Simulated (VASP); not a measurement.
# Bands of Ni(111) along high-symmetry lines by spin

Ni(111) as a slab 12 Å thick, a = 2.489 Å in the plane. Calculated in VASP with the PBE functional (a plane-wave cutoff of 300 eV and 21 × 21 × 1 k-points). The cell of 7 atoms carries a moment of 4.43 μB. Zero is the Fermi level, the same for both spins.

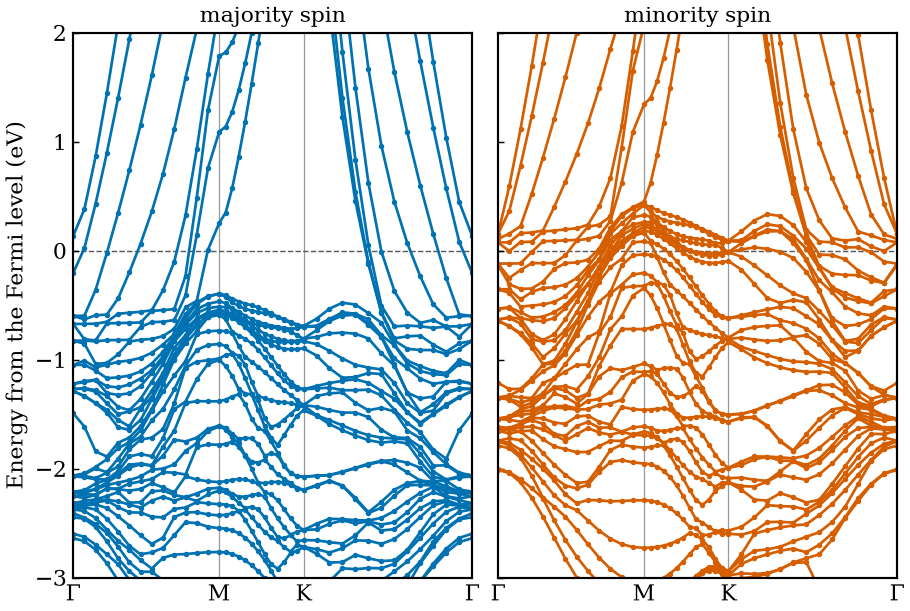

Seven majority bands cross the Fermi level. 12 minority bands cross the Fermi level. The bands are those of this one magnetic state; whether another order of the moments lies lower isn't tested here.

Cost of the run (VASP, SCF, bands and DOS, PBE, spin-polarised, Ni, 7 atoms, k-mesh 21×21×1, cutoff 300 eV): 9.9 min of wall time on 2 MPI ranks of Intel Xeon Platinum 8488C (Sapphire Rapids), shared host.
